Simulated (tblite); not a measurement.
Run report: C$_{9}$H$_{16}$BNO$_{2}$, geometry relaxation

System: C$_{9}$H$_{16}$BNO$_{2}$.
Method: GFN2-xTB geometry optimisation, gas phase (tblite 0.8.0).

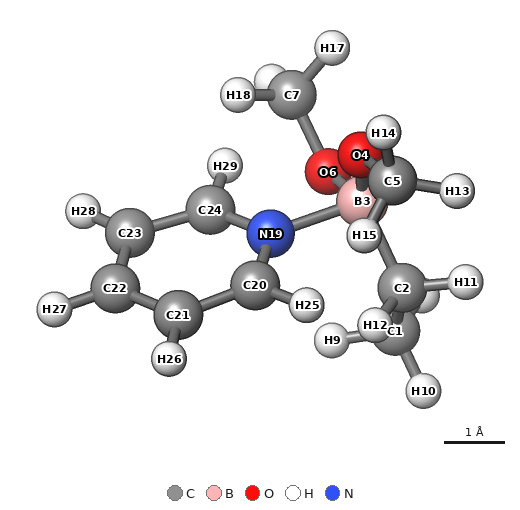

Fig. 1: The starting structure (ball-and-stick view, seen at a tilt; atoms are numbered from 1 in the order of the input). Bond lengths as drawn: B–C 1.59 Å, B–N 1.64 Å, B–O 1.34 to 1.38 Å, C–C 1.38 to 1.49 Å, C–H 1.08 to 1.13 Å, C–N 1.31 to 1.33 Å and C–O 1.42 Å.

### Input
```
{"job": {"kind": "relax", "xc": "GFN2-xTB", "basis": "xTB"}, "charge": 0, "multiplicity": 1}
C     -2.138400    -0.680500    -0.898000
C     -0.754500    -1.020900    -0.463400
B      0.118700     0.160300     0.147100
O      1.366700     0.039900     0.619200
C      2.030800    -1.211800     0.688100
O     -0.444900     1.415400     0.155900
C      0.274400     2.519900     0.675900
H     -2.129900     0.113600    -1.664500
H     -2.743200    -0.283000    -0.060200
H     -2.697900    -1.549800    -1.295000
H     -0.178700    -1.476900    -1.284900
H     -0.783100    -1.841700     0.317400
H      2.168500    -1.623000    -0.317400
H      3.029700    -1.055300     1.123600
H      1.478900    -1.933600     1.282000
H     -0.332100     3.420400     0.533800
H      1.256300     2.638800     0.203300
H      0.439400     2.390800     1.766800
N     -0.539600     0.104400     1.647600
C     -0.579300    -1.045800     2.321300
C     -1.132400    -1.152200     3.600900
C     -1.637100    -0.015800     4.205100
C     -1.573400     1.199300     3.530200
C     -1.040200     1.172600     2.224200
H     -0.178100    -1.920500     1.807100
H     -1.160500    -2.136000     4.108900
H     -2.060900    -0.059700     5.207900
H     -1.972600     2.110500     3.947100
H     -0.970000     2.119400     1.647000
```

The first line tells a small driver script what to run in tblite; the rest is the geometry in Å.

Run on 1 CPU thread, shared host.

Command:
```bash
OMP_NUM_THREADS=1 python <driver script> task.json out
```

### Log
```
step      E/eV     max force
  0   -1077.84288    7.575
  1   -1079.34592    3.194
  2   -1080.05330    1.686
  3   -1080.42260    1.102
  4   -1080.65825    1.185
  5   -1080.88990    1.304
  6   -1081.07540    1.335
  7   -1081.21950    0.961
  8   -1081.33115    0.643
  9   -1081.40923    0.477
 10   -1081.46115    0.429
 11   -1081.50333    0.519
 12   -1081.54375    0.573
 13   -1081.58717    0.550
 14   -1081.63461    0.496
 15   -1081.68146    0.352
 16   -1081.71975    0.410
 17   -1081.74690    0.387
 18   -1081.76714    0.275
 19   -1081.78407    0.293
 20   -1081.79917    0.295
 21   -1081.81446    0.254
 22   -1081.82923    0.220
 23   -1081.84152    0.198
 24   -1081.85099    0.211
 25   -1081.85851    0.190
 26   -1081.86531    0.167
 27   -1081.87180    0.179
 28   -1081.87787    0.177
 29   -1081.88390    0.166
 30   -1081.88969    0.136
 31   -1081.89402    0.110
 32   -1081.89660    0.082
 33   -1081.89820    0.099
 34   -1081.89969    0.075
 35   -1081.90135    0.075
 36   -1081.90299    0.086
 37   -1081.90451    0.097
 38   -1081.90601    0.099
 39   -1081.90759    0.084
 40   -1081.90925    0.081
 41   -1081.91103    0.089
 42   -1081.91295    0.104
 43   -1081.91497    0.087
 44   -1081.91694    0.079
 45   -1081.91876    0.077
 46   -1081.92053    0.089
 47   -1081.92230    0.103
 48   -1081.92387    0.105
 49   -1081.92509    0.087
 50   -1081.92606    0.066
 51   -1081.92693    0.067
 52   -1081.92766    0.051
 53   -1081.92813    0.047
 54   -1081.92841    0.037
 55   -1081.92861    0.030
 56   -1081.92879    0.028
 57   -1081.92896    0.029
 58   -1081.92912    0.029
 59   -1081.92931    0.027
 60   -1081.92959    0.039
 61   -1081.92998    0.048
 62   -1081.93048    0.048
 63   -1081.93103    0.057
 64   -1081.93159    0.059
 65   -1081.93219    0.054
 66   -1081.93284    0.057
 67   -1081.93346    0.048
 68   -1081.93401    0.046
 69   -1081.93450    0.041
 70   -1081.93495    0.043
 71   -1081.93538    0.050
 72   -1081.93585    0.040
 73   -1081.93641    0.049
 74   -1081.93709    0.064
 75   -1081.93781    0.066
 76   -1081.93841    0.053
 77   -1081.93892    0.041
 78   -1081.93942    0.044
 79   -1081.93992    0.049
 80   -1081.94044    0.055
 81   -1081.94096    0.044
 82   -1081.94147    0.039
 83   -1081.94201    0.050
 84   -1081.94263    0.062
 85   -1081.94329    0.070
 86   -1081.94387    0.041
 87   -1081.94436    0.038
 88   -1081.94475    0.043
 89   -1081.94523    0.045
 90   -1081.94589    0.063
 91   -1081.94676    0.088
 92   -1081.94780    0.092
 93   -1081.94898    0.073
 94   -1081.95021    0.067
 95   -1081.95140    0.080
 96   -1081.95246    0.074
 97   -1081.95282    0.085
 98   -1081.95390    0.072
 99   -1081.95461    0.053
100   -1081.95646    0.057
101   -1081.95763    0.067
102   -1081.95885    0.066
103   -1081.96000    0.063
104   -1081.96115    0.078
105   -1081.96252    0.071
106   -1081.96249    0.139
107   -1081.96487    0.069
108   -1081.96588    0.052
109   -1081.96750    0.054
110   -1081.96800    0.044
111   -1081.96873    0.042
112   -1081.96903    0.032
113   -1081.96939    0.036
114   -1081.96969    0.037
115   -1081.96992    0.041
116   -1081.97021    0.043
117   -1081.97074    0.054
118   -1081.97140    0.085
119   -1081.97234    0.099
120   -1081.97335    0.087
121   -1081.97419    0.061
122   -1081.97455    0.102
123   -1081.97541    0.075
124   -1081.97618    0.054
125   -1081.97733    0.043
126   -1081.97829    0.053
127   -1081.97917    0.057
128   -1081.98002    0.048
129   -1081.98059    0.051
130   -1081.97865    0.162
131   -1081.98115    0.039
132   -1081.98136    0.032
133   -1081.98176    0.032
134   -1081.98199    0.028
135   -1081.98235    0.034
136   -1081.98274    0.037
137   -1081.98316    0.035
138   -1081.98354    0.035
139   -1081.98390    0.028
140   -1081.98420    0.021
141   -1081.98441    0.021
142   -1081.98457    0.024
143   -1081.98476    0.025
144   -1081.98502    0.030
145   -1081.98534    0.030
146   -1081.98565    0.031
147   -1081.98594    0.040
148   -1081.98623    0.043
149   -1081.98654    0.039
150   -1081.98683    0.035
151   -1081.98708    0.043
152   -1081.98736    0.036
153   -1081.98768    0.026
154   -1081.98787    0.034
155   -1081.98809    0.037
156   -1081.98827    0.029
157   -1081.98849    0.031
158   -1081.98872    0.032
159   -1081.98901    0.042
160   -1081.98940    0.046
161   -1081.98990    0.046
162   -1081.99051    0.058
163   -1081.99118    0.054
164   -1081.99186    0.052
165   -1081.99253    0.060
166   -1081.99316    0.053
167   -1081.99353    0.059
168   -1081.99396    0.045
169   -1081.99424    0.038
170   -1081.99454    0.025
171   -1081.99467    0.023
172   -1081.99489    0.022
173   -1081.99506    0.022
174   -1081.99524    0.027
175   -1081.99541    0.029
176   -1081.99565    0.037
177   -1081.99599    0.044
178   -1081.99650    0.051
179   -1081.99724    0.056
180   -1081.99818    0.065
181   -1081.99908    0.070
182   -1082.00030    0.064
183   -1082.00131    0.059
184   -1082.00213    0.059
185   -1082.00276    0.060
186   -1082.00356    0.051
187   -1082.00434    0.050
188   -1082.00489    0.040
189   -1082.00550    0.044
190   -1082.00579    0.033
191   -1082.00601    0.033
192   -1082.00619    0.031
193   -1082.00642    0.040
194   -1082.00661    0.032
195   -1082.00683    0.025
196   -1082.00698    0.024
197   -1082.00723    0.029
198   -1082.00751    0.032
199   -1082.00783    0.031
200   -1082.00819    0.032
201   -1082.00862    0.048
202   -1082.00914    0.059
203   -1082.00966    0.074
204   -1082.00997    0.079
205   -1082.01067    0.046
206   -1082.01119    0.037
207   -1082.01172    0.036
208   -1082.01205    0.032
209   -1082.01239    0.036
210   -1082.01280    0.042
211   -1082.01323    0.040
212   -1082.01368    0.039
213   -1082.01402    0.037
214   -1082.01427    0.043
215   -1082.01451    0.033
216   -1082.01478    0.042
217   -1082.01510    0.036
218   -1082.01541    0.038
219   -1082.01569    0.034
220   -1082.01601    0.047
221   -1082.01639    0.031
222   -1082.01675    0.034
223   -1082.01711    0.038
224   -1082.01745    0.034
225   -1082.01777    0.030
226   -1082.01804    0.033
227   -1082.01828    0.042
228   -1082.01856    0.051
229   -1082.01884    0.039
230   -1082.01903    0.041
231   -1082.01920    0.024
232   -1082.01931    0.022
233   -1082.01945    0.021
234   -1082.01959    0.020
235   -1082.01977    0.023
236   -1082.01991    0.021
237   -1082.02004    0.021
238   -1082.02016    0.021
239   -1082.02027    0.019
240   -1082.02037    0.020
241   -1082.02048    0.023
242   -1082.02059    0.022
243   -1082.02069    0.021
244   -1082.02080    0.019
245   -1082.02090    0.025
246   -1082.02103    0.022
247   -1082.02116    0.024
248   -1082.02129    0.028
249   -1082.02143    0.030
250   -1082.02157    0.026
251   -1082.02171    0.019
252   -1082.02181    0.016
253   -1082.02187    0.013
254   -1082.02191    0.012
255   -1082.02193    0.010
256   -1082.02196    0.009
```

### Trajectory as extended XYZ (Å, eV, eV/Å), 4 of the 257 frames kept, from step=0 to step=256
```
29
Properties=species:S:1:pos:R:3:forces:R:3 step=0 energy=-1077.84288
C    -2.1384   -0.6805   -0.8980   -1.4590   0.4700  -0.3440
C    -0.7545   -1.0209   -0.4634    1.1280  -1.8060  -0.6220
B     0.1187    0.1603    0.1471   -2.3900  -0.2690   1.3530
O     1.3667    0.0399    0.6192    4.4500  -0.8320  -0.3090
C     2.0308   -1.2118    0.6881    0.4480   0.6620  -0.5330
O    -0.4449    1.4154    0.1559    1.1980   4.9290  -5.6260
C     0.2744    2.5199    0.6759    1.4130   0.2480  -1.0610
H    -2.1299    0.1136   -1.6645    0.0490  -0.4200   0.2730
H    -2.7432   -0.2830   -0.0602    0.3920  -0.1730  -0.2690
H    -2.6979   -1.5498   -1.2950    0.3820   0.3460   0.0870
H    -0.1787   -1.4769   -1.2849   -0.3670   0.0070  -0.2300
H    -0.7831   -1.8417    0.3174   -0.3300   0.7170  -1.4590
H     2.1685   -1.6230   -0.3174   -0.0130  -0.0490  -0.0280
H     3.0297   -1.0553    1.1236   -0.3400   0.0610  -0.0100
H     1.4789   -1.9336    1.2820    0.2560  -0.0810   0.0860
H    -0.3321    3.4204    0.5338    0.1680   0.0960  -0.2400
H     1.2563    2.6388    0.2033   -0.1310   0.0140  -0.2510
H     0.4394    2.3908    1.7668    1.5190   0.5030  -0.6560
N    -0.5396    0.1044    1.6476   -2.1630  -3.3600   4.7340
C    -0.5793   -1.0458    2.3213   -0.2970  -0.0480   1.3950
C    -1.1324   -1.1522    3.6009    0.3850  -0.7630  -0.2530
C    -1.6371   -0.0158    4.2051   -0.1320   0.4990   0.4720
C    -1.5734    1.1993    3.5302    0.3330  -1.0720  -0.6900
C    -1.0402    1.1726    2.2242   -1.7080   1.2520   2.0630
H    -0.1781   -1.9205    1.8071   -0.3040   0.3540   0.7840
H    -1.1605   -2.1360    4.1089   -0.0280   0.7750  -0.3950
H    -2.0609   -0.0597    5.2079    0.0540  -0.0640  -0.2590
H    -1.9726    2.1105    3.9471    0.0930  -0.0680  -0.0510
H    -0.9700    2.1194    1.6470   -2.6080  -1.9310   2.0400
29
Properties=species:S:1:pos:R:3:forces:R:3 step=85 energy=-1081.94329
C    -1.9790   -0.4743   -1.1459   -0.0010   0.0000  -0.0050
C    -0.5147   -0.8740   -0.9775    0.0080   0.0150  -0.0070
B     0.3756    0.2749   -0.3008    0.0020   0.0090  -0.0010
O     1.5919    0.0656    0.2849   -0.0090   0.0190   0.0210
C     2.1659   -1.2056    0.4362   -0.0010   0.0070  -0.0120
O    -0.0867    1.5448   -0.3700   -0.0350  -0.0300  -0.0190
C     0.5964    2.6424    0.1834   -0.0040  -0.0040   0.0130
H    -2.0512    0.4254   -1.7501   -0.0110   0.0070   0.0100
H    -2.4108   -0.2683   -0.1710   -0.0160  -0.0120  -0.0140
H    -2.5507   -1.2667   -1.6260   -0.0010  -0.0130  -0.0010
H    -0.1010   -1.1172   -1.9607    0.0140  -0.0130  -0.0060
H    -0.4644   -1.7909   -0.3877   -0.0100   0.0140   0.0090
H     2.2113   -1.7385   -0.5172   -0.0030  -0.0050  -0.0190
H     3.1794   -1.0677    0.8170   -0.0040   0.0170   0.0130
H     1.5932   -1.8081    1.1468   -0.0050   0.0220   0.0030
H    -0.0550    3.5127    0.0920   -0.0180   0.0240  -0.0080
H     1.5291    2.8311   -0.3510    0.0530  -0.0150  -0.0260
H     0.8286    2.4662    1.2347    0.0370  -0.0230   0.0550
N    -1.1403   -0.3617    2.2186   -0.0200  -0.0180  -0.0160
C    -1.0072   -1.3471    3.0876    0.0100   0.0010  -0.0020
C    -1.3218   -1.2240    4.4331    0.0140  -0.0180  -0.0180
C    -1.7990   -0.0032    4.8829   -0.0060  -0.0140   0.0090
C    -1.9516    1.0314    3.9731    0.0160  -0.0140   0.0190
C    -1.6048    0.7973    2.6501   -0.0020   0.0020  -0.0010
H    -0.6326   -2.2795    2.6815   -0.0160   0.0130   0.0290
H    -1.2020   -2.0589    5.1074    0.0150   0.0170  -0.0070
H    -2.0475    0.1346    5.9254   -0.0260   0.0180   0.0070
H    -2.3332    1.9920    4.2850    0.0220  -0.0020  -0.0170
H    -1.7013    1.5659    1.8952   -0.0030  -0.0050  -0.0090
29
Properties=species:S:1:pos:R:3:forces:R:3 step=171 energy=-1081.99467
C    -1.9369   -0.1995   -1.6117    0.0020   0.0020  -0.0050
C    -0.5664   -0.6725   -1.1254   -0.0010   0.0060   0.0020
B     0.2746    0.4597   -0.3647    0.0050   0.0010   0.0040
O     1.4339    0.2409    0.3182    0.0030   0.0050   0.0140
C     2.0312   -1.0196    0.4768   -0.0060  -0.0110   0.0000
O    -0.1966    1.7308   -0.3858   -0.0070  -0.0030   0.0090
C     0.4594    2.7707    0.3019    0.0080   0.0090  -0.0010
H    -1.8285    0.6628   -2.2642    0.0010  -0.0110   0.0060
H    -2.5541    0.0953   -0.7665   -0.0010  -0.0020  -0.0200
H    -2.4536   -0.9885   -2.1552    0.0150  -0.0080   0.0010
H     0.0053   -1.0397   -1.9826    0.0010   0.0000   0.0060
H    -0.7041   -1.5307   -0.4622    0.0030   0.0070  -0.0020
H     2.2676   -1.4691   -0.4916   -0.0140  -0.0060   0.0050
H     2.9539   -0.8744    1.0418   -0.0120   0.0020  -0.0130
H     1.3719   -1.6940    1.0299   -0.0180  -0.0010  -0.0080
H    -0.1205    3.6812    0.1480   -0.0070   0.0040   0.0010
H     1.4732    2.9090   -0.0792    0.0130   0.0030  -0.0130
H     0.5229    2.5438    1.3691    0.0000   0.0070   0.0070
N    -1.2896   -1.3999    2.6053   -0.0010   0.0020   0.0140
C    -1.2440   -1.9141    3.8226    0.0080  -0.0020   0.0190
C    -1.3308   -1.1524    4.9780    0.0100   0.0020   0.0110
C    -1.4659    0.2211    4.8500   -0.0020  -0.0030   0.0110
C    -1.5148    0.7669    3.5775   -0.0100  -0.0070   0.0070
C    -1.4283   -0.0899    2.4898    0.0150   0.0090  -0.0060
H    -1.1334   -2.9899    3.8732    0.0030  -0.0040  -0.0130
H    -1.2910   -1.6203    5.9499   -0.0010  -0.0010  -0.0040
H    -1.5338    0.8519    5.7257    0.0040  -0.0050  -0.0100
H    -1.6214    1.8307    3.4299   -0.0030  -0.0050  -0.0020
H    -1.4635    0.2883    1.4786   -0.0100   0.0110  -0.0180
29
Properties=species:S:1:pos:R:3:forces:R:3 step=256 energy=-1082.02196
C    -1.8428   -0.1226   -1.8207    0.0050   0.0010   0.0000
C    -0.6463   -0.6553   -1.0335   -0.0020   0.0020   0.0010
B     0.2158    0.4736   -0.2925    0.0000   0.0000   0.0020
O     1.2964    0.2042    0.4958    0.0010   0.0020   0.0020
C     1.7306   -1.1019    0.7784    0.0000   0.0000   0.0010
O    -0.1503    1.7688   -0.4403   -0.0020   0.0010   0.0000
C     0.5453    2.8234    0.1842    0.0010  -0.0020   0.0010
H    -1.5101    0.5607   -2.5974   -0.0020   0.0010   0.0010
H    -2.5148    0.4229   -1.1634   -0.0030  -0.0060  -0.0060
H    -2.3960   -0.9376   -2.2842   -0.0010   0.0040  -0.0040
H    -0.0010   -1.2197   -1.7129   -0.0030   0.0030   0.0000
H    -1.0012   -1.3750   -0.2910    0.0080   0.0000   0.0010
H     1.9570   -1.6489   -0.1406    0.0050  -0.0020   0.0010
H     2.6350   -1.0206    1.3834   -0.0010  -0.0020   0.0030
H     0.9634   -1.6469    1.3346   -0.0010  -0.0050  -0.0030
H    -0.1235    3.6850    0.2160    0.0000  -0.0020  -0.0010
H     1.4388    3.0781   -0.3917   -0.0030  -0.0030   0.0030
H     0.8499    2.5474    1.1960   -0.0030  -0.0020  -0.0020
N    -1.2040   -1.3473    2.5186    0.0030  -0.0030  -0.0020
C    -0.9307   -1.8868    3.6953   -0.0020   0.0020  -0.0040
C    -1.0031   -1.1892    4.8909    0.0000   0.0010  -0.0020
C    -1.3752    0.1453    4.8484   -0.0030  -0.0010  -0.0020
C    -1.6604    0.7171    3.6191    0.0000   0.0010  -0.0020
C    -1.5632   -0.0746    2.4843   -0.0030  -0.0060   0.0010
H    -0.6412   -2.9303    3.6741   -0.0030   0.0060  -0.0010
H    -0.7755   -1.6764    5.8267    0.0040   0.0030  -0.0010
H    -1.4441    0.7274    5.7564    0.0060   0.0000   0.0060
H    -1.9544    1.7521    3.5400    0.0000   0.0050   0.0010
H    -1.7773    0.3257    1.5030   -0.0020   0.0000   0.0050
```

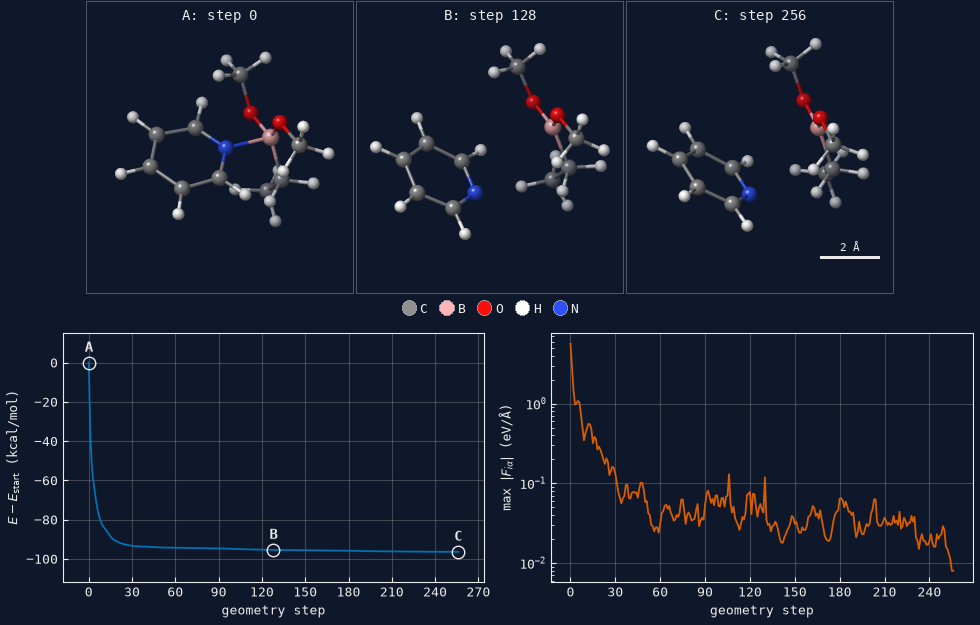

Fig. 2: Frames of the relaxation (ball-and-stick view, seen at a tilt) above the curves, on which the letters mark them (steps are counted from 0).

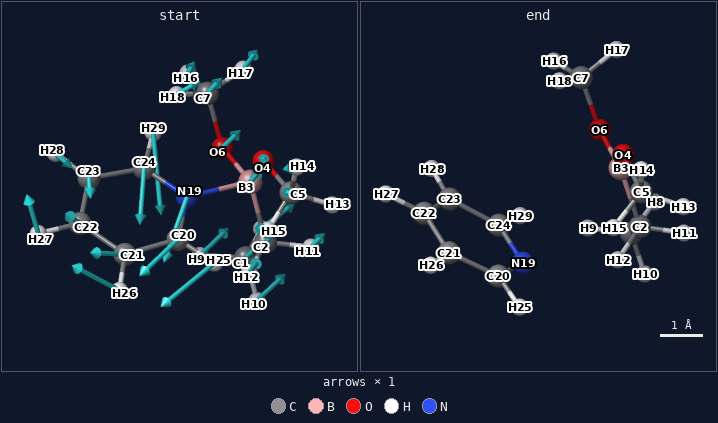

Fig. 3: Before (left) and after (right) the relaxation, at one scale (ball-and-stick view, seen at a tilt). The teal arrows give the displacements, at true length. H25 moves most after the best rigid fit: 2.12 Å. By element the largest moves are H 2.12 Å, N 1.83 Å, C 1.64 Å, O 0.72 Å, B 0.58 Å. Distances before and after: B3–N19 1.640 → 3.638 Å, C2–H12 1.133 → 1.093 Å, C1–C2 1.490 → 1.528 Å, C21–H26 1.108 → 1.079 Å. Bonds break: B3–N19 (1.64 → 3.64 Å). Among the angles that change: H11–C2–H12 103.1° → 105.9°, H9–C1–H10 106.1° → 108.6°, C1–C2–H11 111.2° → 108.8°. The energy falls by 96.4 kcal/mol in 256 geometry steps. The largest force component goes from 5.6 to 0.008 eV/Å. (Atoms are counted from 1 in the order of the input.)

### Summary

```csv
quantity,value
outcome,converged
total energy,−1082.0220 eV
wall time,5.2 s
peak memory,0.3 GiB
```

### Remarks

The bonding changed during the run.

Hardware: one thread of Arm Neoverse V2. The machine was shared with other jobs.
